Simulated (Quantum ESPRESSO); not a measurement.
# Band gap under strain: honeycomb SnS monolayer

Runs of a honeycomb SnS monolayer, by PBE in Quantum ESPRESSO; each point is a run of its own. Spin–orbit coupling is left out.

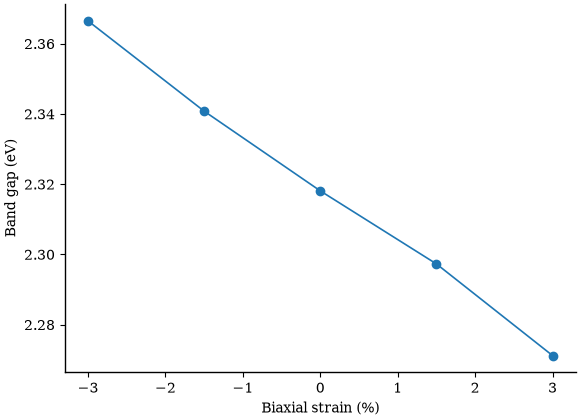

The gap is 2.32 eV in the starting cell, from which the strain counts, 2.37 eV at −3 % and 2.27 eV at +3 %. The gaps are taken between the mesh's k-points, so a finer mesh can make them a little smaller.

| Biaxial strain (%) | Band gap (eV) |
| --- | --- |
| −3 | 2.37 |
| −1.5 | 2.34 |
| 0 | 2.32 |
| 1.5 | 2.30 |
| 3 | 2.27 |

Unless a measurement is named, the values are calculated.

Cost of the run (Quantum ESPRESSO, whole script of 5 runs, PBE, SnS, k-mesh 12×12×1, cutoff 40 Ry): 3.5 min of wall time on 2 MPI ranks of Arm Neoverse V2, shared host.

[This study's Quantum ESPRESSO runs used version 7.5.]
